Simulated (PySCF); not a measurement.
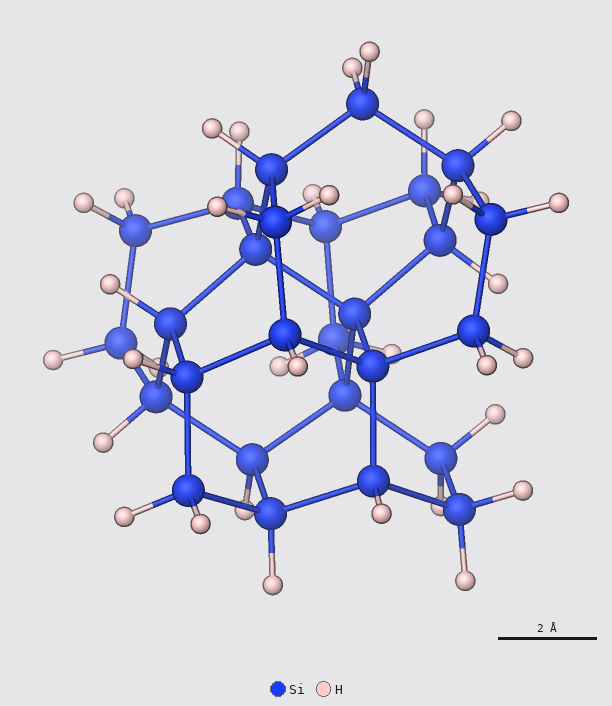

Figure 1. The input geometry (ball-and-stick view, seen at an oblique angle). Bond lengths as drawn: H–Si 1.47 to 1.48 Å and Si–Si 2.31 to 2.43 Å.

# NMR shielding calculation, with input and output: Si27H34

System: Si27H34.
Method: GIAO KT3/pcSseg-1 NMR shielding, non-relativistic, gas phase (PySCF 2.14.0).

The geometry comes from this level: GFN2-xTB. Figures and captions count atoms from 1; the log counts them from 0 in places.

**The input**
```
{"job": {"kind": "nmr", "xc": "KT3", "basis": "pcSseg-1", "pop": false}, "charge": 0, "multiplicity": 1}
Si     3.089521    -0.019394    -4.109129
Si    -0.829822    -0.044601    -4.013480
Si     1.180979    -1.171083    -0.878882
Si     1.168111    -1.024452    -3.251067
Si    -2.639887    -1.248716    -0.909771
Si    -2.694413    -1.202076    -3.235810
Si    -0.834747    -4.519341    -0.723612
Si     3.065142     0.052788     2.369860
Si     3.027706     0.026426     0.015188
Si    -0.775710    -0.087898     2.380304
Si    -0.792300    -0.051353    -0.045258
Si     1.210228    -1.208597     3.064818
Si     1.390532    -3.381693     2.243112
Si     1.098364    -3.399860    -0.072196
Si    -2.682433    -1.215013     3.130377
Si    -3.069177    -3.337567     2.294556
Si    -2.752150    -3.409446    -0.010152
Si     3.063202     2.175481    -0.931788
Si     3.423966     2.102404    -3.234543
Si    -0.841641     2.224331    -0.869092
Si    -0.997389     2.135543    -3.211133
Si     1.156125     3.271177     2.303573
Si     1.153605     3.235581    -0.065800
Si     3.054364     2.238825     3.182634
Si    -2.740450     3.253315     2.378275
Si    -2.732392     3.257831     0.061664
Si    -0.792032     2.189057     3.086150
H      3.083522    -0.016817    -5.580448
H      4.257459    -0.854499    -3.788465
H     -0.805870    -0.038269    -5.491174
H      1.125888    -2.430146    -3.715074
H     -3.795638    -0.479736    -0.389576
H     -3.945711    -0.645132    -3.768205
H     -2.695751    -2.588776    -3.724739
H     -0.855918    -4.600279    -2.192682
H     -0.838781    -5.927471    -0.304197
H      4.291585    -0.631102     2.828509
H      4.238897    -0.676948    -0.453340
H      1.187357    -1.233408     4.541140
H      2.684524    -3.964115     2.621151
H      0.427906    -4.293452     2.880997
H      2.269411    -4.080989    -0.662832
H     -3.816959    -0.359567     2.734992
H     -2.723961    -1.174576     4.599711
H     -4.385769    -3.869406     2.677692
H     -2.125496    -4.263611     2.942807
H     -3.919155    -4.100062    -0.600337
H      4.215832     2.887880    -0.333383
H      4.737788     2.643371    -3.617552
H      2.484145     3.026695    -3.890042
H     -0.009598     3.035530    -3.820807
H     -2.280960     2.720990    -3.626125
H      1.110939     4.676685     2.758321
H      1.158995     4.632237    -0.545480
H      4.292711     2.965953     2.866924
H      3.038741     2.261593     4.652600
H     -3.937181     2.586867     2.909353
H     -2.848414     4.617386     2.918660
H     -3.909320     2.549892    -0.465303
H     -2.886218     4.621154    -0.466513
H     -0.721010     2.183298     4.562812
```

The first line tells a small driver script what to run in PySCF; the rest is the geometry in Å.

Machine: 4 CPU threads, shared host.

Command:
```bash
OMP_NUM_THREADS=4 python <driver script> task.json out
```

**What the program printed**
```
start: PBE on a coarse grid of 60959 points
cycle   1  E = -7832.6286957289  dE =  1.558e+00  |g| = 4.221e-01  |ddm| = 8.325e+00
cycle   2  E = -7832.6398958923  dE = -1.120e-02  |g| = 3.434e-01  |ddm| = 1.143e+00
cycle   3  E = -7832.6388626446  dE =  1.033e-03  |g| = 3.149e-01  |ddm| = 1.440e+00
cycle   4  E = -7832.6754950589  dE = -3.663e-02  |g| = 4.618e-02  |ddm| = 8.564e-01
cycle   5  E = -7832.6762692766  dE = -7.742e-04  |g| = 1.498e-02  |ddm| = 1.327e-01
cycle   6  E = -7832.6763409412  dE = -7.166e-05  |g| = 6.922e-03  |ddm| = 4.585e-02
final grid: 450058 points
cycle   7  E = -7899.5575026589  dE = -1.456e-01  |g| = 6.249e-01  |ddm| = 1.852e+00
cycle   8  E = -7899.5726424520  dE = -1.514e-02  |g| = 2.919e-01  |ddm| = 8.613e-01
cycle   9  E = -7899.5776555273  dE = -5.013e-03  |g| = 4.349e-02  |ddm| = 3.405e-01
cycle  10  E = -7899.5783672229  dE = -7.117e-04  |g| = 1.322e-02  |ddm| = 1.261e-01
cycle  11  E = -7899.5784328614  dE = -6.564e-05  |g| = 4.335e-03  |ddm| = 4.223e-02
cycle  12  E = -7899.5784383220  dE = -5.461e-06  |g| = 1.475e-03  |ddm| = 1.282e-02
cycle  13  E = -7899.5784375993  dE =  7.226e-07  |g| = 6.378e-04  |ddm| = 5.000e-03
cycle  14  E = -7899.5784376707  dE = -7.133e-08  |g| = 2.675e-04  |ddm| = 2.203e-03
cycle  15  E = -7899.5784413008  dE = -3.630e-06  |g| = 5.519e-05  |ddm| = 7.524e-04
converged SCF energy = -7899.5784413008

GIAO shielding tensors (ppm)
atom      isotropic    diamagn.    paramagn.     s11        s22        s33       span
  0 Si     476.456     882.731    -406.275    457.296    478.783    493.288     35.992
  1 Si     497.685     883.468    -385.782    493.238    494.761    505.056     11.817
  2 Si     492.102     880.772    -388.670    477.655    487.623    511.027     33.372
  3 Si     474.782     883.983    -409.200    466.317    473.650    484.380     18.063
  4 Si     487.905     884.103    -396.198    479.226    489.304    495.184     15.958
  5 Si     472.338     884.344    -412.006    448.468    481.750    486.797     38.328
  6 Si     474.393     883.589    -409.196    449.079    479.480    494.619     45.540
  7 Si     480.143     883.268    -403.126    464.605    479.688    496.136     31.531
  8 Si     479.223     882.297    -403.074    468.120    482.531    487.017     18.898
  9 Si     477.338     881.647    -404.309    462.927    480.915    488.172     25.244
 10 Si     484.425     878.999    -394.574    468.894    485.592    498.789     29.895
 11 Si     485.126     881.956    -396.830    462.693    492.917    499.767     37.075
 12 Si     468.628     883.956    -415.328    442.115    476.875    486.894     44.779
 13 Si     473.298     883.719    -410.421    459.245    471.416    489.231     29.986
 14 Si     477.818     883.323    -405.505    467.911    472.595    492.948     25.038
 15 Si     472.290     883.940    -411.650    452.167    472.277    492.426     40.259
 16 Si     482.767     884.671    -401.903    464.219    480.914    503.168     38.950
 17 Si     487.690     883.493    -395.803    461.018    477.650    524.401     63.383
 18 Si     473.338     883.524    -410.186    452.507    475.746    491.761     39.254
 19 Si     492.034     881.928    -389.895    479.417    489.983    506.701     27.285
 20 Si     465.974     884.028    -418.054    442.447    470.405    485.071     42.624
 21 Si     474.510     883.471    -408.961    464.361    475.891    483.278     18.917
 22 Si     468.536     882.072    -413.536    457.293    463.265    485.051     27.759
 23 Si     473.565     883.172    -409.607    437.155    486.201    497.339     60.184
 24 Si     478.146     884.060    -405.913    450.347    487.695    496.397     46.050
 25 Si     471.455     884.094    -412.639    448.906    464.084    501.375     52.468
 26 Si     478.003     882.338    -404.335    455.658    483.281    495.069     39.411
 27 H       28.133      29.553      -1.420     23.644     24.963     35.792     12.148
 28 H       27.944      30.742      -2.798     24.144     25.890     33.799      9.655
 29 H       28.307      31.624      -3.318     23.575     24.860     36.485     12.910
 30 H       27.772      32.262      -4.490     23.502     26.364     33.449      9.948
 31 H       27.603      33.380      -5.777     24.713     25.793     32.302      7.589
 32 H       27.952      30.757      -2.805     24.053     24.554     35.249     11.196
 33 H       28.047      31.512      -3.464     23.908     26.510     33.724      9.816
 34 H       27.814      32.039      -4.225     24.017     26.817     32.607      8.590
 35 H       28.160      30.573      -2.413     23.880     24.540     36.059     12.179
 36 H       27.788      31.848      -4.060     23.277     24.595     35.492     12.214
 37 H       27.640      33.450      -5.810     23.649     25.450     33.821     10.171
 38 H       28.175      32.492      -4.317     24.433     25.109     34.982     10.549
 39 H       27.951      31.049      -3.098     23.811     24.846     35.197     11.386
 40 H       27.899      32.018      -4.119     23.780     26.566     33.351      9.571
 41 H       27.849      31.770      -3.921     23.812     25.076     34.660     10.849
 42 H       27.820      32.034      -4.214     23.793     27.419     32.249      8.456
 43 H       28.247      30.782      -2.535     23.528     25.911     35.302     11.774
 44 H       27.933      29.569      -1.637     23.235     24.567     35.997     12.762
 45 H       27.993      31.437      -3.445     24.195     27.302     32.481      8.286
 46 H       28.012      31.352      -3.340     23.346     24.843     35.847     12.501
 47 H       27.823      32.955      -5.132     22.221     26.515     34.734     12.513
 48 H       27.953      29.408      -1.456     23.018     24.768     36.072     13.054
 49 H       27.936      31.150      -3.214     23.908     27.697     32.202      8.295
 50 H       27.807      32.081      -4.274     23.807     26.395     33.219      9.413
 51 H       28.092      31.512      -3.420     23.910     25.654     34.712     10.802
 52 H       27.713      31.668      -3.955     23.359     24.299     35.482     12.123
 53 H       27.668      32.445      -4.777     23.779     24.465     34.759     10.979
 54 H       27.842      31.201      -3.359     23.486     25.306     34.734     11.248
 55 H       28.062      31.056      -2.995     24.189     25.063     34.933     10.743
 56 H       27.862      30.506      -2.644     23.506     26.399     33.680     10.174
 57 H       28.096      30.074      -1.978     24.058     24.502     35.728     11.670
 58 H       27.889      31.446      -3.556     23.914     27.029     32.726      8.812
 59 H       28.105      30.758      -2.653     23.361     25.622     35.331     11.970
 60 H       28.070      32.388      -4.318     24.522     24.981     34.707     10.185
```

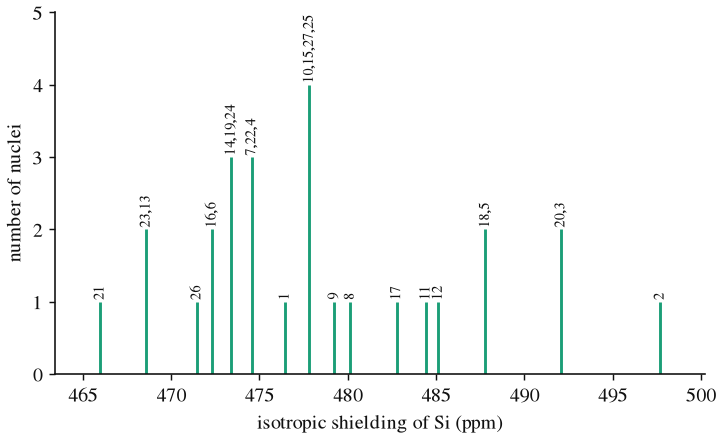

Figure 2. Isotropic shieldings of the silicon nuclei in this fixed geometry, labelled by atom number; shielding grows to the right, so chemical shift grows to the left. The least shielded is Si21 (466.0 ppm), the most shielded Si2 (497.7 ppm).

**Results in brief**

- outcome: converged
- total energy: −7899.578441 hartree
- HOMO: −6.09 eV
- LUMO: −2.44 eV
- dipole moment: 0.16 D
- isotropic shielding, Si: 466.0 to 497.7 ppm
- isotropic shielding, H: 27.6 to 28.3 ppm
- wall time: 97 s (CPU time 5.5 min)
- peak memory: 2.5 GiB

Hardware: 4 threads of Intel Xeon Platinum 8375C. The machine was shared with other jobs.
